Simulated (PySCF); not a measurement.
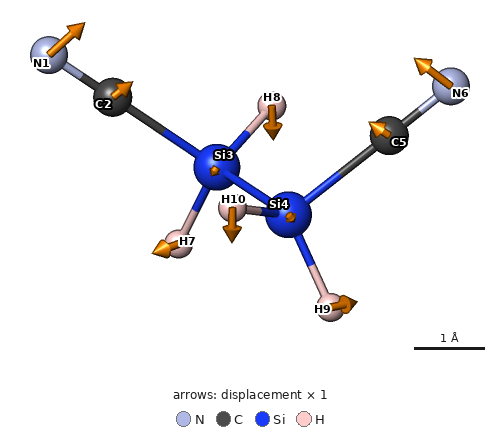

This is a relaxation of C₂H₄N₂Si₂. The starting structure is drawn; orange arrows show the displacements, at their true length. The two geometries are superimposed by the best rigid fit.

Style: ball-and-stick. Shown at a tilt.

The start comes from GFN2-xTB.

Method: PySCF, PBE0-D3(BJ)/def2-SVP geometry optimisation, gas phase. 

> Describe the change and its energy.

The largest moves after the best rigid fit, 0.72 Å, are those of N1 and N6. By element the largest moves are N 0.72 Å, H 0.55 Å, C 0.38 Å, Si 0.16 Å. Near-neighbour distances that change, for instance: Si3–Si4 2.323 → 2.347 Å, Si3–H8 1.465 → 1.488 Å, Si3–H7 1.467 → 1.489 Å, C5–N6 1.146 → 1.160 Å. Bond angles that change, for instance: Si3–Si4–H10 116.1° → 111.4°, Si4–Si3–H8 115.8° → 111.6°, C5–Si4–H9 104.0° → 107.7°. Among other motions, groups turn about Si3–Si4 by about 35°. Over 13 geometry steps the energy falls by 11.8 kJ/mol. Largest force component: 1.6 eV/Å at the start, 0.0063 eV/Å at the end. The forces were under the threshold at step 3 (counted from 0), but the run went on from there. The run took roughly 100 core-seconds on a shared host.
